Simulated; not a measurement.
## Single-point calculation, with input and output: CH₃O

System: CH₃O, multiplicity 2.
Method: SVWN5/def2-SVP, UKS.

The geometry was optimised with r2SCAN/def2-SVP.

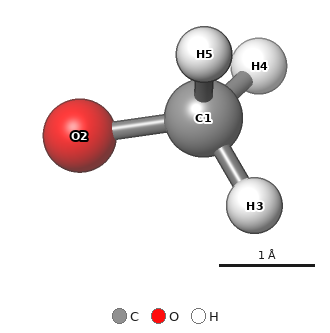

*The input geometry (ball-and-stick view, seen at a tilt; atoms are numbered from 1 in the order of the input).*

Bond lengths as drawn: C–H 1.11 to 1.12 Å and C–O 1.35 Å.

## Summary

| quantity | value |
| --- | --- |
| outcome | converged |
| total energy | −114.027651 hartree |
| basis functions | 43 |
| ⟨S²⟩ | 0.752 |
| SCF solution under orbital rotations | stable |
| hardware | 1 thread of Arm Neoverse V1, 24 GiB of memory available, shared host |
| wall time | 0.7 s |
| peak memory | 0.083 GiB |

## Input
```yaml
crystal:
  periodic: [false, false, false]
  atoms:
    - {symbol: C, position_ang: [-0.451399, 0.491331, 0.394221]}
    - {symbol: O, position_ang: [0.362753, 0.618627, -0.674541]}
    - {symbol: H, position_ang: [-0.564695, -0.550888, 0.767229]}
    - {symbol: H, position_ang: [-0.225701, 1.187726, 1.232243]}
    - {symbol: H, position_ang: [-1.468558, 0.786304, 0.033948]}
basis:
  gaussian:
    orbitals: def2-SVP
magnetization:
  spin_polarized: true
  initial_magnetization: 1
hamiltonian:
  xc: {name: SVWN5}
```

Launched with:
```bash
dft run in.yaml --threads 1 --pin off --max-ram 3480MiB --events-out events.jsonl --progress --plain --runs-dir runs
```

## Output
```
Functional definition: SVWN5
  name "SVWN5"
  exchange = slater_x
  correlation = vwn5_c
475 factors; their error is unknown
mean field evaluation 1: about -3099.3143 eV, gradient 2.7e1 eV
mean field evaluation 2: about -3096.6138 eV, gradient 3.6e1 eV
mean field evaluation 4: about -3102.8330 eV, gradient 3.0e0 eV
mean field evaluation 8: about -3102.8504 eV, gradient 2.9e-2 eV
mean field evaluation 16: about -3102.8504 eV, gradient 8.0e-5 eV
mean field evaluation 32: about -3102.6726 eV, gradient 1.3e0 eV
mean field -3102.85043873 eV, -114.0276504359 hartree, gradient 9.0e-6 eV, S^2 0.751710; 3 other end points of the search recorded, 0 dependent functions left out
reference -3102.85045622 eV, -114.0276510785 hartree; 9, 8 occupied and 34, 35 virtual orbitals, 475 factors
Total energy: -3102.85045622 eV, -114.0276510785 hartree
```
